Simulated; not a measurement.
# Run report: Nb, single-point calculation

System: Nb (2 atoms in the cell).
Method: DFT, PBEsol, plane waves (420 eV) with PAW, scalar-relativistic, no spin polarisation.

It belongs to a series of runs on one base structure; here: volume × 0.88. Figures and captions count atoms from 1; the log counts them from 0 in places.

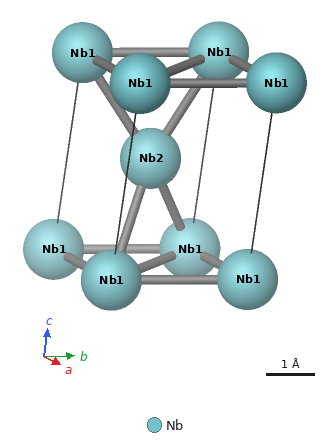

**Figure 1.** The input geometry (ball-and-stick view of the reduced cell, seen slightly off an axis; atoms are numbered from 1 in the order of the input).

Input file
```yaml
crystal:
  lattice:
    - [-1.8175677968, 1.817733522, 1.3058666963]
    - [1.817733522, -1.8175677968, 1.3058666963]
    - [3.3088263159, 3.3088263159, -1.3055631703]
  atoms:
    - { symbol: Nb, position: [7.95725e-05, 0.9999204275, 0.0] }
    - { symbol: Nb, position: [0.7499204275, 0.2500795725, 0.5] }
hamiltonian:
  xc: pbesol
  pseudopotentials:
    kind: paw
    paw:
      Nb: "pseudopotentials/Nb.paw"
basis:
  ecutwfc: 420
  fft_grid_basis: typed
kpoints:
  mp_grid: { grid: [15, 15, 7], shift: [0, 0, 0] }
magnetization:
  spin_polarized: false
scf:
  occupations: { method: fermi_dirac, width: 0.1 }
  lower_state_search: "off"
output:
  stress: true
```

Machine: 2 threads of an Arm (aarch64) CPU, shared host.

What the program printed
```
Warning: [file] the record states the generating functional pbe (its physics header spells it `PBE`), which answers neither for hamiltonian.xc's functional nor for the pbesol family's — results may be inconsistent (PPs are generated against a specific XC)
Engine: dft, aarch64-unknown-linux-gnu
Pseudopotentials: kind: paw
Pseudopotential: Nb, paw, valence charge 13, recommended cutoff 420 eV (normal), [file]
Functional definition: PBEsol
  exchange = pbesol_x
  correlation = pbesol_c
Crystal: 2 atoms, lattice volume = 31.416 Å³
Basis set: ecut = 420 eV, 607 PW (Γ)
Bands: 17, of which v1, the nominal top of the filled ones, is band 13 counted from 1 (12 counted from 0)
Symmetry: 4 space group operations
Space group: C2/c (ITA 15), of the structure as read, at distance tolerance 3.2e-5 Å
k-points: 424 of 1575
Non-local potential: Nb, projectors of the file, l = 0: 3, l = 1: 2, l = 2: 2, l = 3: 1
PAW form: soft (Blöchl's): semilocal exchange-correlation on the pseudo side does not see the compensation charge
PAW frozen core: Nb, regenerated for the run's functional, and the local potential with it (the file was generated under x = pbe(κ = 0.804, μ = 0.2195149727645171), c = pbe(β = 0.06672455060314922))
PAW one-centre angular grid: Nb, 590 points (default); XC on 64 Gauss nodes
Initial density: superposition of atomic densities (neutral atoms: chi_scale 0, normalization atom), corrected by the library's trained network
Initial wavefunctions: pseudopotential atomic-orbital guess
Functional: x = pbesol(κ = 0.804, μ = 0.12345679012345678), c = pbesol(β = 0.046)
SCF iter   1: F=—  HF=-8990.281946 eV  |F-HF|=—  |Δ(HF+E_count)|=         —  Δρ=5.07e-3  dr2=4.93e-3  ethr=1.77e-3  ⟨swp⟩=5.2  Hψ=32074  notcnv=0
preconditioner: auto → none  [metal: Δε(μ)=0.012 eV  Ē_g=4.787 eV  σ=0.100 eV  W_gap=0.03  n_scr=4 (ndim 8)  ℏωp=20.9 eV  f_vac=0.000  D(μ)=1.93/eV (n_scr^D=18)  sad-step TF]
SCF iter   2: F=—  HF=-8990.280416 eV  |F-HF|=—  |Δ(HF+E_count)|=   1.53e-3  Δρ=2.82e-3  dr2=1.47e-3  ethr=1.89e-5  ⟨swp⟩=1.7  Hψ=12339  notcnv=0
SCF iter   3: F=—  HF=-8990.280078 eV  |F-HF|=—  |Δ(HF+E_count)|=   3.38e-4  Δρ=3.21e-4  dr2=2.55e-5  ethr=5.67e-6  ⟨swp⟩=2.7  Hψ=12038  notcnv=0
SCF iter   4: F=—  HF=-8990.280068 eV  |F-HF|=—  |Δ(HF+E_count)|=   9.59e-6  Δρ=4.76e-5  dr2=4.38e-7  ethr=9.80e-8  ⟨swp⟩=2.0  Hψ=12607  notcnv=0
iter 5 did not close the SCF: its close was put off for the readings that it lacked (scf_convergence_deferred on its scf_iter line)
SCF iter   5: F=-8990.280068 eV  HF=-8990.280068 eV  |F-HF|=1.14e-8  |Δ(HF+E_count)|=   3.42e-8  Δρ=1.33e-5  dr2=3.33e-8  ethr=1.68e-9  ⟨swp⟩=2.8  Hψ=13058  notcnv=0
SCF iter   6: F=-8990.280068 eV  HF=-8990.280068 eV  |F-HF|=1.25e-9  |Δ(HF+E_count)|=   1.06e-9  Δρ=3.13e-6  dr2=1.88e-9  ethr=1.28e-10  ⟨swp⟩=2.0  Hψ=21886  notcnv=0
SCF 1 converged in 6 iterations: F = -8990.280068 eV  dr2 = 1.88e-9
  greatest PAW one-centre occupation: 0.998 electrons in one spin orbital (limit 2), on the Nb atom at site 1 (counted from 0), in its partial waves of l = 0
SCF converged after 6 iterations
Free energy (F): -8990.280068 eV
Harris-Foulkes:  -8990.280068 eV  (|F-HF|=1.25e-9)
Internal energy: -8990.216754 eV  (E = F + TS)
E sigma→0 (E₀):  -8990.248411 eV
Entropy (-TS):   -0.063314 eV (-31.657 meV/atom)
Fermi energy:    20.893578 eV
--- Per-component energies (eV) ---
  E_band       = -58.783191
  E_kinetic    = 803.365160
  E_local      = -1236.967387  (includes V_loc(G=0)·N_el)
  E_nonlocal   = 245.602041
  E_hartree    = 389.965029
  E_xc         = -353.372190
  E_vxc        = -430.873685  (∫ρ·V_xc dr)
  E_paw        = -6036.907904  (= ΣΔE_a)
  E_vpaw       = -219.837862  (= ΣTr[D̂ρ^β])
  E_aug_tail   = 0.000012  (compensation charges beyond the density's cutoff)
  E_ewald      = -2802.278932
  E_core_change = 0.377418  (= ΣΔE_core)
  E_smearing   = -0.063314  (= −TS)
  E_closure    = 0.000000  (closes the sum)
  Σ components = -8990.280068   (vs F -8990.280068, Δ=0.00e0)
--- Stress (GPa, compression-positive) ---
       28.333308      -0.243351       0.018739
       -0.243351      28.333308       0.018739
        0.018739       0.018739      29.707378
  P = ⅓ Tr σ = 28.7913 GPa (287.913 kbar)
```

Key numbers

| quantity | value |
| --- | --- |
| outcome | converged |
| space group (tolerance 0.01 Å) | Fddd (70) |
| electrons treated | 26 |
| free energy | −8990.2801 eV |
| Fermi energy | 20.894 eV |
| pressure | 28.79 GPa |
| wall time | 6.4 s (CPU time 12 s) |
| peak memory | 0.44 GiB |

Notes

Warnings of the run: the PAW datasets were made with another functional. The cell is under a pressure of 29 GPa at this level, so it is not at its equilibrium volume.
